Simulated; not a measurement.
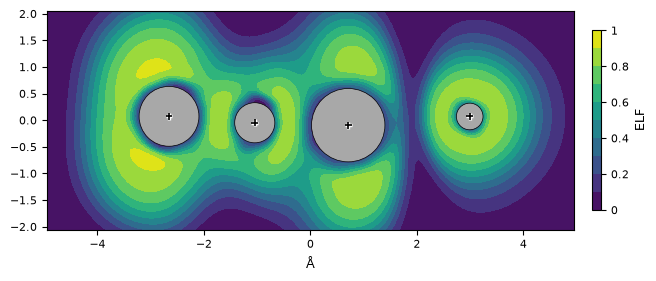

The electron localisation function on a plane through atoms (crosses mark nuclei in the plane; grey discs cover the cores).

Computed with isolated molecule in a Gaussian basis; Kohn-Sham density functional theory, functional PBE0.

Candidates:
A. CSSe···F (SMILES [F-].[S+]#C[Se-]) (charge −1)
B. C4H9I (SMILES CC[C@H](C)I)
C. CFLiS (SMILES [F][Li-][C+]=S)

**Which candidate gave the map?**

Candidate A: CSSe···F on a plane that holds the molecular axis, which holds C, F, S and Se. Se4···F2 (2.29 Å): the ELF dips to about 0.20 between them. C–S (1.62 Å): the ELF peaks at about 0.90 between the atoms, as expected for localised, covalent bonding.

Timing: 3 timed runs behind this (inputs of 4 to 14 atoms) took 2 to 11 s of wall time each, on 2 threads of Arm Neoverse V1. The hosts were shared, so the times are rough. The program was a development build.
